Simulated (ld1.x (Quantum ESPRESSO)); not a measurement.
**Pseudopotential generation for Cd: TM, LDA (PZ)**

Aim: build the potential from the settings below, then test how well it stands in for the atom: other configurations, scattering, ghost states and the plane-wave cutoff that it needs.

The numbers are computed with ld1.x (Quantum ESPRESSO) 7.5 (LDA (PZ), scalar-relativistic, spin-unpolarised reference atom).

## (1) The design

Typed settings, in words:

| Property | Result |
| --- | --- |
| element | cadmium (Cd, Z = 48) |
| type | norm-conserving Troullier–Martins (Kleinman–Bylander form) |
| frozen core | [Ar] 3d10 4s2 |
| valence charge | 18 |
| reference configuration | 4p6 4d10 5s2 5p0 |
| partial waves | 5s (bound): rc 1.80 bohr; 4p (bound): rc 0.85 bohr; 4d (bound): rc 1.25 bohr |
| local potential | the d channel |
| core correction | Bessel-smoothed model core, default radius (core density twice the valence density) |

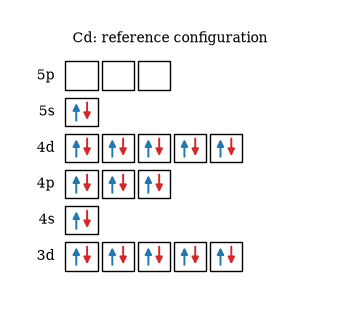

The outer shells as boxes. The arrows follow Hund's rule for the drawing; the calculation itself is spin-unpolarised.

The nodes and maxima of the atom's own shells, from an earlier all-electron run, set the scale for the radii.

All-electron outer shells of the reference configuration (LDA (PZ), scalar-relativistic, ld1.x):

```json
{"shell": "3d", "level (eV)": "-394.01", "outermost node (bohr)": "–", "outermost maximum (bohr)": "0.27"}
{"shell": "4s", "level (eV)": "-105.84", "outermost node (bohr)": "0.43", "outermost maximum (bohr)": "0.79"}
{"shell": "4p", "level (eV)": "-66.99", "outermost node (bohr)": "0.43", "outermost maximum (bohr)": "0.84"}
{"shell": "4d", "level (eV)": "-11.90", "outermost node (bohr)": "0.42", "outermost maximum (bohr)": "0.98"}
{"shell": "5s", "level (eV)": "-5.96", "outermost node (bohr)": "1.07", "outermost maximum (bohr)": "2.32"}
{"shell": "5p", "level (eV)": "-1.33", "outermost node (bohr)": "1.20", "outermost maximum (bohr)": "3.25"}
```

## (2) Generation

File Cd.in:

```
 &input
   title='Cd', zed=48., rel=1, dft='PZ', iswitch=3,
   config='[Kr] 4d10 5s2 5p0',
   nld=3, rlderiv=1.95, eminld=-7.0, emaxld=5.0, deld=0.02
 /
 &inputp
   pseudotype=2, tm=.true., lloc=2,
   nlcc=.true., new_core_ps=.true.,
   file_pseudopw='Cd.UPF', file_wfcaegen='ae.wfc', file_wfcncgen='nc.wfc', file_beta='beta', file_chi='chi'
 /
3
5S  1  0   2.00   0.00  1.80  1.80  0.0
4P  2  1   6.00   0.00  0.85  0.85  0.0
4D  3  2  10.00   0.00  1.25  1.25  0.0
 &test
   configts(1)='4p6 4d10 5s2 5p0'
 /
```

Started as:

```
ld1.x < Cd.in > Cd.out
```

What the program wrote to Cd.out (without the banner and most projector matrices):

```text
     Program LD1 v.7.5
     --------------------------- All-electron run ----------------------------

     Cd
     scalar relativistic calculation

     atomic number is 48.00
     dft =PZ   lsd =0 sic =0 latt =0  beta=0.20 tr2=1.0E-14
     Exchange-correlation= PZ
                           (   1   1   0   0   0   0   0)
     mesh =1239 r(mesh) =  99.86297 a.u. xmin = -7.00 dx = 0.01250
     1 Ry =  13.60569312 eV, c = 137.03599908

     n l     nl                  e(Ry)          e(Ha)          e(eV)
     1 0     1S 1( 2.00)     -1947.2329      -973.6165    -26493.4535
     2 0     2S 1( 2.00)      -289.1580      -144.5790     -3934.1949
     2 1     2P 1( 6.00)      -259.6260      -129.8130     -3532.3916
     3 0     3S 1( 2.00)       -53.8567       -26.9283      -732.7574
     3 1     3P 1( 6.00)       -44.1687       -22.0843      -600.9454
     4 0     4S 1( 2.00)        -7.7793        -3.8896      -105.8426
     4 1     4P 1( 6.00)        -4.9234        -2.4617       -66.9860
     3 2     3D 1(10.00)       -28.9592       -14.4796      -394.0100
     4 2     4D 1(10.00)        -0.8743        -0.4372       -11.8957
     5 0     5S 1( 2.00)        -0.4381        -0.2191        -5.9613
     5 1     5P 1( 0.00)        -0.0978        -0.0489        -1.3302

     final scf error:  7.1E-15 reached in  24 iterations

     Etot =  -11179.219158 Ry,   -5589.609579 Ha, -152101.025213 eV

     Ekin =   11629.873110 Ry,    5814.936555 Ha,  158232.484588 eV
     Encl =  -27039.620360 Ry,  -13519.810180 Ha, -367892.776776 eV
     Eh   =    4528.931538 Ry,    2264.465769 Ha,   61619.252685 eV
     Exc  =    -298.403446 Ry,    -149.201723 Ha,   -4059.985710 eV

     normalization and overlap integrals

     s(1S/1S) =  1.000000  <r> =   0.0304  <r2> =    0.0013  r(max) =   0.0198
     s(2S/2S) =  1.000000  <r> =   0.1318  <r2> =    0.0205  r(max) =   0.1112
     s(2P/2P) =  1.000000  <r> =   0.1149  <r2> =    0.0161  r(max) =   0.0888
     s(3S/3S) =  1.000000  <r> =   0.3590  <r2> =    0.1474  r(max) =   0.3259
     s(3P/3P) =  1.000000  <r> =   0.3576  <r2> =    0.1484  r(max) =   0.3178
     s(4S/4S) =  1.000000  <r> =   0.8784  <r2> =    0.8751  r(max) =   0.7916
     s(4P/4P) =  1.000000  <r> =   0.9598  <r2> =    1.0568  r(max) =   0.8427
     s(3D/3D) =  1.000000  <r> =   0.3350  <r2> =    0.1335  r(max) =   0.2668
     s(4D/4D) =  1.000000  <r> =   1.2925  <r2> =    2.0445  r(max) =   0.9790
     s(5S/5S) =  1.000000  <r> =   2.8667  <r2> =    9.5110  r(max) =   2.3194
     s(5P/5P) =  1.000000  <r> =   4.3420  <r2> =   22.6485  r(max) =   3.2505

     ------------------------ End of All-electron run ------------------------

     --------------------- Generating NC pseudopotential ---------------------

      Generating local pot.: lloc=2, matching radius rcloc =   1.2500

      Computing core charge for nlcc:

       r > 0.59 : true rho core
      Core charge pseudized with two Bessel functions
      Integrated core pseudo-charge :  17.27

      Wfc   5S  rcut= 1.784  Using Troullier-Martins method

      Wfc   4P  rcut= 0.843  Using Troullier-Martins method

     ------------------- End of pseudopotential generation -------------------

     [... the all-electron block is printed once more ...]


     Computing logarithmic derivative in   1.95926
     Computing logarithmic derivative in   1.95926
     Computing the partial wave expansion
     R is outside the sphere for l=    0 j= 0.00
     R is outside the sphere for l=    1 j= 0.00
       no projector for channel:   2

     ---------------------- Testing the pseudopotential ----------------------

     Cd
     scalar relativistic calculation

     atomic number is 48.00   valence charge is 18.00
     dft =PZ   lsd =0 sic =0 latt =0  beta=0.20 tr2=1.0E-14
     mesh =1239 r(mesh) =  99.86297 xmin = -7.00 dx = 0.01250

     n l     nl             e AE (Ry)        e PS (Ry)    De AE-PS (Ry)
     2 1     4P   1( 6.00)       -4.92338       -4.92347        0.00009
     3 2     4D   1(10.00)       -0.87432       -0.87433        0.00001
     1 0     5S   1( 2.00)       -0.43815       -0.43815       -0.00000
     3 1     5P   1( 0.00)       -0.09777       -0.09828        0.00051

     eps = 6.8E-15  iter = 14

     Etot =  -11179.219158 Ry,   -5589.609579 Ha, -152101.025213 eV
     Etotps =  -331.006830 Ry,    -165.503415 Ha,   -4503.577349 eV

     Ekin =     114.470300 Ry,      57.235150 Ha,    1557.447777 eV
     Encl =    -578.385770 Ry,    -289.192885 Ha,   -7869.339298 eV
     Ehrt =     225.430901 Ry,     112.715450 Ha,    3067.143654 eV
     Ecxc =    -103.526396 Ry,     -51.763198 Ha,   -1408.548374 eV
     (Ecc =     -72.325835 Ry,     -36.162917 Ha,    -984.043111 eV)
     Epseu=      11.004136 Ry,       5.502068 Ha,     149.718893 eV

     ---------------------- End of pseudopotential test ----------------------
```

It took 3.7 s on 1 thread, shared host. (Generation and the later configuration tests together.)

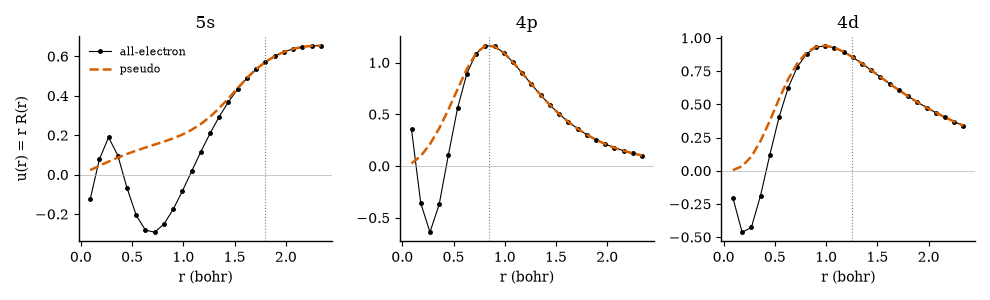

All-electron and pseudo partial waves (5s, 4p, 4d), with the matching radii dotted. The curves join 26 sampled radii, too few to resolve the innermost nodes.

## (3) Testing the new file in other configurations

File Cd.test.in:

```
 &input
   title='Cd', zed=48., rel=1, dft='PZ', iswitch=2,
   config='[Kr] 4d10 5s2 5p0'
 /
 &test
   file_pseudo='Cd.UPF', nconf=10,
   configts(1)='4p6 4d10 5s2 5p0',
   configts(2)='4p6 4d10 5s1 5p0',
   configts(3)='4p6 4d10 5s0 5p0',
   configts(4)='4p6 4d9 5s0 5p0',
   configts(5)='4p6 4d10 5s1 5p1',
   configts(6)='4p6 4d8 5s0 5p0',
   configts(7)='4p5 4d10 5s2 5p0',
   configts(8)='4p6 4d9 5s2 5p0',
   configts(9)='4p6 4d10 5s1 5p0', lsdts(9)=1,
   configts(10)='4p6 4d9 5s0 5p0', lsdts(10)=1
 /
```

Started as:

```
ld1.x < Cd.test.in > Cd.test.out
```

Cd.test.out, the pseudopotential blocks:

```text
     ---------------------- Testing the pseudopotential ----------------------

     Cd
     scalar relativistic calculation

     atomic number is 48.00   valence charge is 18.00
     dft =PZ   lsd =0 sic =0 latt =0  beta=0.20 tr2=1.0E-14
     mesh =1239 r(mesh) =  99.86297 xmin = -7.00 dx = 0.01250

     n l     nl             e AE (Ry)        e PS (Ry)    De AE-PS (Ry)
     2 1     4P   1( 6.00)       -4.92338       -4.92347        0.00009
     3 2     4D   1(10.00)       -0.87432       -0.87433        0.00001
     1 0     5S   1( 2.00)       -0.43815       -0.43815       -0.00000
     3 1     5P   1( 0.00)       -0.09777       -0.09828        0.00051

     eps = 4.4E-15  iter = 16

     Etot =  -11179.219158 Ry,   -5589.609579 Ha, -152101.025213 eV
     Etotps =  -331.006831 Ry,    -165.503416 Ha,   -4503.577370 eV

     Ekin =     114.470296 Ry,      57.235148 Ha,    1557.447723 eV
     Encl =    -578.385768 Ry,    -289.192884 Ha,   -7869.339268 eV
     Ehrt =     225.430901 Ry,     112.715450 Ha,    3067.143654 eV
     Ecxc =    -103.526396 Ry,     -51.763198 Ha,   -1408.548372 eV
     (Ecc =     -72.325835 Ry,     -36.162917 Ha,    -984.043111 eV)
     Epseu=      11.004136 Ry,       5.502068 Ha,     149.718893 eV

     ---------------------- End of pseudopotential test ----------------------

     ---------------------- Testing the pseudopotential ----------------------

     Cd
     [...]
     n l     nl             e AE (Ry)        e PS (Ry)    De AE-PS (Ry)
     2 1     4P   1( 6.00)       -5.57948       -5.57616       -0.00332
     3 2     4D   1(10.00)       -1.52467       -1.52296       -0.00172
     1 0     5S   1( 1.00)       -0.98913       -0.98961        0.00047
     3 1     5P   1( 0.00)       -0.55977       -0.56069        0.00092

     eps = 7.6E-15  iter = 13

     Etot =  -11178.511514 Ry,   -5589.255757 Ha, -152091.397233 eV
     Etotps =  -330.298894 Ry,    -165.149447 Ha,   -4493.945390 eV
     dEtot_ae =       0.707643 Ry
     dEtot_ps =       0.707938 Ry,   Delta E=      -0.000294 Ry

     [...]
     ---------------------- End of pseudopotential test ----------------------

     ---------------------- Testing the pseudopotential ----------------------

     Cd
     [...]
     n l     nl             e AE (Ry)        e PS (Ry)    De AE-PS (Ry)
     2 1     4P   1( 6.00)       -6.32228       -6.31550       -0.00678  !
     3 2     4D   1(10.00)       -2.25686       -2.25404       -0.00282
     1 0     5S   1( 0.00)       -1.59176       -1.59434        0.00258
     3 1     5P   1( 0.00)       -1.08233       -1.08444        0.00211

     eps = 3.8E-15  iter = 10

     Etot =  -11177.223819 Ry,   -5588.611909 Ha, -152073.877243 eV
     Etotps =  -329.009686 Ry,    -164.504843 Ha,   -4476.404828 eV
     dEtot_ae =       1.995339 Ry
     dEtot_ps =       1.997145 Ry,   Delta E=      -0.001806 Ry

     [...]
     ---------------------- End of pseudopotential test ----------------------

     ---------------------- Testing the pseudopotential ----------------------

     Cd
     [...]
     n l     nl             e AE (Ry)        e PS (Ry)    De AE-PS (Ry)
     2 1     4P   1( 6.00)       -7.52246       -7.51637       -0.00609  !
     3 2     4D   1( 9.00)       -3.38495       -3.38205       -0.00290
     1 0     5S   1( 0.00)       -2.39505       -2.39905        0.00400
     3 1     5P   1( 0.00)       -1.78799       -1.79125        0.00326

     eps = 7.2E-15  iter = 11

     Etot =  -11174.412074 Ry,   -5587.206037 Ha, -152035.621508 eV
     Etotps =  -326.200502 Ry,    -163.100251 Ha,   -4438.183923 eV
     dEtot_ae =       4.807084 Ry
     dEtot_ps =       4.806330 Ry,   Delta E=       0.000754 Ry

     [...]
     ---------------------- End of pseudopotential test ----------------------

     ---------------------- Testing the pseudopotential ----------------------

     Cd
     [...]
     n l     nl             e AE (Ry)        e PS (Ry)    De AE-PS (Ry)
     2 1     4P   1( 6.00)       -5.06618       -5.06205       -0.00414
     3 2     4D   1(10.00)       -1.01297       -1.01073       -0.00224
     1 0     5S   1( 1.00)       -0.53081       -0.53078       -0.00002
     3 1     5P   1( 1.00)       -0.16607       -0.16634        0.00027

     eps = 3.0E-16  iter = 15

     Etot =  -11178.867132 Ry,   -5589.433566 Ha, -152096.235654 eV
     Etotps =  -330.655172 Ry,    -165.327586 Ha,   -4498.792805 eV
     dEtot_ae =       0.352026 Ry
     dEtot_ps =       0.351659 Ry,   Delta E=       0.000367 Ry

     [...]
     ---------------------- End of pseudopotential test ----------------------

     ---------------------- Testing the pseudopotential ----------------------

     Cd
     [...]
     n l     nl             e AE (Ry)        e PS (Ry)    De AE-PS (Ry)
     2 1     4P   1( 6.00)       -8.82386       -8.81971       -0.00415
     3 2     4D   1( 8.00)       -4.61012       -4.60810       -0.00202
     1 0     5S   1( 0.00)       -3.26790       -3.27945        0.01155  !
     3 1     5P   1( 0.00)       -2.57212       -2.57736        0.00524  !

     eps = 9.6E-15  iter = 13

     Etot =  -11170.422659 Ry,   -5585.211330 Ha, -151981.342757 eV
     Etotps =  -322.213002 Ry,    -161.106501 Ha,   -4383.931221 eV
     dEtot_ae =       8.796498 Ry
     dEtot_ps =       8.793830 Ry,   Delta E=       0.002669 Ry

     [...]
     ---------------------- End of pseudopotential test ----------------------

     ---------------------- Testing the pseudopotential ----------------------

     Cd
     [...]
     n l     nl             e AE (Ry)        e PS (Ry)    De AE-PS (Ry)
     2 1     4P   1( 5.00)       -6.02205       -6.02361        0.00156
     3 2     4D   1(10.00)       -1.88352       -1.88298       -0.00054
     1 0     5S   1( 2.00)       -1.10760       -1.10329       -0.00431
     3 1     5P   1( 0.00)       -0.63580       -0.63714        0.00135

     eps = 5.1E-15  iter = 13

     Etot =  -11173.763713 Ry,   -5586.881856 Ha, -152026.800105 eV
     Etotps =  -325.546774 Ry,    -162.773387 Ha,   -4429.289505 eV
     dEtot_ae =       5.455445 Ry
     dEtot_ps =       5.460057 Ry,   Delta E=      -0.004613 Ry

     [...]
     ---------------------- End of pseudopotential test ----------------------

     ---------------------- Testing the pseudopotential ----------------------

     Cd
     [...]
     n l     nl             e AE (Ry)        e PS (Ry)    De AE-PS (Ry)
     2 1     4P   1( 6.00)       -5.93003       -5.92990       -0.00013
     3 2     4D   1( 9.00)       -1.81906       -1.81751       -0.00155
     1 0     5S   1( 2.00)       -1.09924       -1.09687       -0.00236
     3 1     5P   1( 0.00)       -0.63232       -0.63313        0.00081

     eps = 5.2E-15  iter = 14

     Etot =  -11177.885453 Ry,   -5588.942727 Ha, -152082.879239 eV
     Etotps =  -329.673423 Ry,    -164.836711 Ha,   -4485.435423 eV
     dEtot_ae =       1.333704 Ry
     dEtot_ps =       1.333409 Ry,   Delta E=       0.000296 Ry

     [...]
     ---------------------- End of pseudopotential test ----------------------

     ---------------------- Testing the pseudopotential ----------------------

     Cd
     [...]
     n l     nl             e AE (Ry)        e PS (Ry)    De AE-PS (Ry)
     2 1     4P   1( 3.00)       -5.57936       -5.57598       -0.00338
     3 2     4D   1( 5.00)       -1.53009       -1.52876       -0.00133
     1 0     5S   1( 1.00)       -1.01320       -1.01370        0.00049
     3 1     5P   1( 0.00)       -0.58110       -0.58198        0.00088
     2 1     4P   2( 3.00)       -5.57502       -5.57205       -0.00297
     3 2     4D   2( 5.00)       -1.51453       -1.51268       -0.00185
     1 0     5S   2( 0.00)       -0.95607       -0.95670        0.00063
     3 1     5P   2( 0.00)       -0.52867       -0.52974        0.00106

     eps = 7.4E-15  iter = 13

     Etot =  -11178.525416 Ry,   -5589.262708 Ha, -152091.586377 eV
     Etotps =  -330.312769 Ry,    -165.156385 Ha,   -4494.134174 eV
     dEtot_ae =       0.693742 Ry
     dEtot_ps =       0.694062 Ry,   Delta E=      -0.000320 Ry

     [...]
     ---------------------- End of pseudopotential test ----------------------

     ---------------------- Testing the pseudopotential ----------------------

     Cd
     [...]
     n l     nl             e AE (Ry)        e PS (Ry)    De AE-PS (Ry)
     2 1     4P   1( 3.00)       -7.54902       -7.54382       -0.00520  !
     3 2     4D   1( 5.00)       -3.40982       -3.40752       -0.00230
     1 0     5S   1( 0.00)       -2.40586       -2.41061        0.00476
     3 1     5P   1( 0.00)       -1.79564       -1.79896        0.00333
     2 1     4P   2( 3.00)       -7.49374       -7.48664       -0.00710  !
     3 2     4D   2( 4.00)       -3.35813       -3.35455       -0.00359
     1 0     5S   2( 0.00)       -2.38338       -2.38659        0.00321
     3 1     5P   2( 0.00)       -1.77970       -1.78287        0.00317

     eps = 1.0E-14  iter = 11

     Etot =  -11174.424988 Ry,   -5587.212494 Ha, -152035.797213 eV
     Etotps =  -326.213741 Ry,    -163.106871 Ha,   -4438.364056 eV
     dEtot_ae =       4.794170 Ry
     dEtot_ps =       4.793090 Ry,   Delta E=       0.001079 Ry

     [...]
     ---------------------- End of pseudopotential test ----------------------
```

The tests as a table, with energies relative to 4p6 4d10 5s2 5p0. Spin-polarised rows fill open shells by Hund's rule and count from the unpolarised reference.

| valence configuration | charge | ΔE all-electron (eV) | error AE − PS (meV) |
| --- | --- | --- | --- |
| 4p6 4d10 5s1 5p0 | +1 | 9.628 | -4.0 |
| 4p6 4d10 5s0 5p0 | +2 | 27.148 | -25 |
| 4p6 4d9 5s0 5p0 | +3 | 65.404 | +10 |
| 4p6 4d10 5s1 5p1 | 0 | 4.790 | +5.0 |
| 4p6 4d8 5s0 5p0 | +4 | 119.682 | +36 |
| 4p5 4d10 5s2 5p0 | +1 | 74.225 | -63 |
| 4p6 4d9 5s2 5p0 | +1 | 18.146 | +4.0 |
| 4p6 4d10 5s1 5p0 (spin-polarised) | +1 | 9.439 | -4.4 |
| 4p6 4d9 5s0 5p0 (spin-polarised) | +3 | 65.228 | +15 |

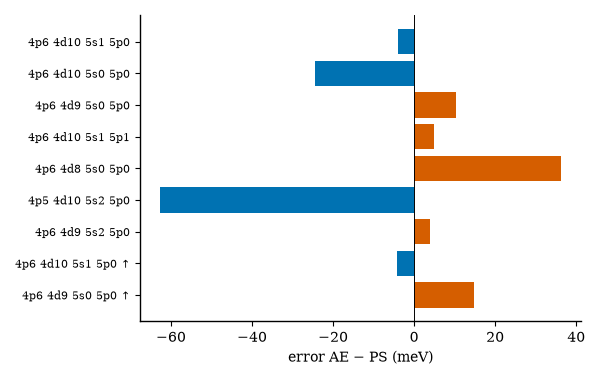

Error of the potential in each test configuration; ↑ marks spin-polarised tests.

## (4) Scattering by logarithmic derivatives

Taken from the files of the generation run. The phase is arctan(r·u′/u) with u = r·R, unwrapped, with energies in Ry. A pole is an energy at which the radial function vanishes at the test radius. The pseudo phase is shifted by a multiple of π to meet the all-electron one at the reference energy. Levels narrower than the energy grid can be missing from the poles. The last column is the largest difference on the grid between −1 and +1 Ry.

| channel | radius (bohr) | reference (Ry) | poles AE | poles PS | window around the reference with phases within 0.05 rad (Ry) | largest difference near zero (rad) |
| --- | --- | --- | --- | --- | --- | --- |
| s | 1.96 | -0.44 | none | 3.38 | below 0.6 | 0.058 |
| p | 1.96 | -4.92 | -4.71 | -4.71 | the whole range | 0.007 |
| d | 1.96 | -0.87 | -0.13 | -0.13 | the whole range | 0.000 |

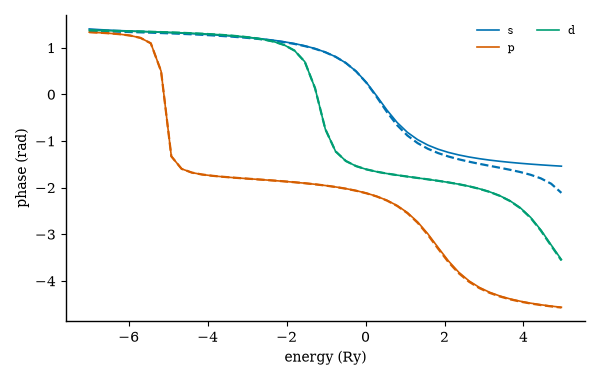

All-electron (solid) and pseudo (dashed) phases against energy.

## (5) Plane-wave convergence, by spherical Bessel functions

This step uses the generator's waves and projectors in a separate script. Basis: spherical Bessel functions vanishing at 20 bohr, q² up to the cutoff; potential fixed at the reference.

All-electron valence levels (Ry): 5s -0.4381, 4p -4.9234, 5p -0.0978, 4d -0.8743. The lowest levels of each channel (Ry) by cutoff; the last column sums, over occupied levels, occupation times the distance from the level at 400 Ry. A positive value at high cutoff is not a bound level.

```
cutoff (Ry)     s #1     s #2     p #1     p #2     d #1    f #1  Σ f·Δε (mRy)
          8  -0.8877  -0.2585  -2.5765  -0.0218   0.0580  0.1143       23763.4
         25  -8.7270  -0.4362  -4.7827  -0.0920  -0.3843  0.1143        5748.0
         50  -9.7295  -0.4378  -4.8463  -0.0959  -0.8323  0.1143         883.4
        100  -9.7598  -0.4381  -4.9140  -0.0979  -0.8742  0.1143          57.3
        180  -9.7621  -0.4381  -4.9220  -0.0982  -0.8743  0.1143           8.2
        300  -9.7621  -0.4381  -4.9232  -0.0983  -0.8743  0.1143           1.0
        400  -9.7621  -0.4381  -4.9234  -0.0983  -0.8743  0.1143           0.0
```

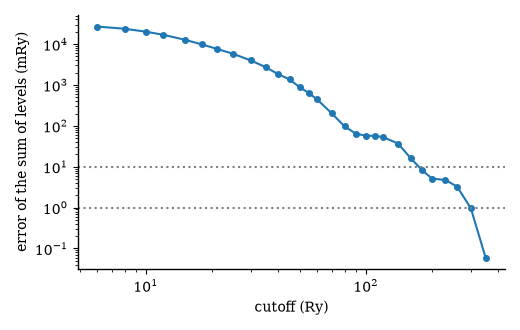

Occupation-weighted error of the valence levels against the cutoff; the dotted lines mark 10 and 1 mRy.

The sum stays within 10 mRy from 180 Ry and within 1 mRy from 300 Ry. The sum leaves out empty levels, which can need more. Ghost test: ghost state, bound below the all-electron valence or empty levels of the same l: s at -132.8 eV.

## (6) Outcome

| quantity | value |
| --- | --- |
| cutoffs for 10 and 1 mRy, occupied levels | 180 Ry and 300 Ry |
| bound ghosts | s at -132.82 eV |
| largest test error (AE − PS), unpolarised tests | -63 meV, for 4p5 4d10 5s2 5p0 |
| largest phase difference near zero energy, channels read | 0.058 rad |

**Reading.** It has a bound ghost (s), a state that the atom doesn't have, and that rules the file out. By total energies transferability is fair: the largest error is 63 meV on 74.2 eV, for 4p5 4d10 5s2 5p0. That test lies far up in energy; among those under 40 eV, nearer to bonding, the largest error is 25 meV. It counts as very hard, with 180 Ry needed at the looser tolerance. The slowest occupied level is 4p: taken alone it needs 200 Ry to come within 1 mRy, against 90 Ry for 4d. Near zero energy the largest phase difference among the channels read is 0.06 rad, in the s channel.
